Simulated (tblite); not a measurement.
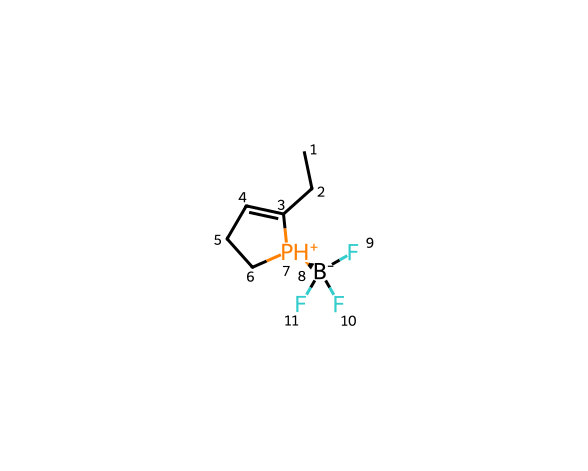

A structural formula, with wedges where it has stereocentres; small numbers name the atoms. The configuration is that of a computed structure (GFN2-xTB).

Question: Assign CIP descriptors.

Answer: P7: S.

Question: Give a SMILES with the stereochemistry.

Answer: CCC1=CCC[P@@H+]1[B-](F)(F)F
